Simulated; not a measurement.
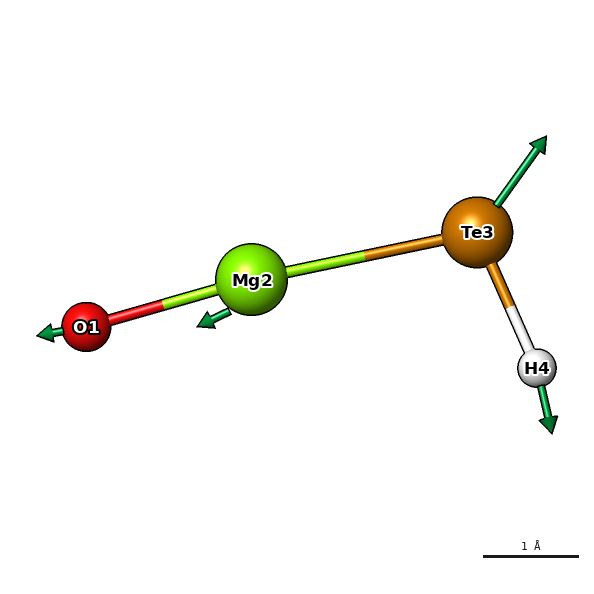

Arrows show the forces on the atoms, 0.4 Å of arrow for 1 eV/Å; forces under a tenth of the largest aren't drawn. The species is neutral and a spin doublet. Level of theory: ωB97M-V/def2-TZVPP.

> On which atom is the force largest, and how large is it?

On Te3: 2.32 eV/Å.

List the force components in the frame of the picture (x right, y up, z towards the viewer), in eV/Å.

```tsv
atom	Fx	Fy	Fz
O1	−0.75	−0.14	−0.03
Mg2	−0.90	−0.43	0.03
Te3	1.35	1.88	−0.19
H4	0.30	−1.31	0.20
```

Time and hardware: the wB97M-V/def2-TZVPP run behind this (4 atoms in its input) took 55 s on 2 threads (processor not recorded). The program was a development build.
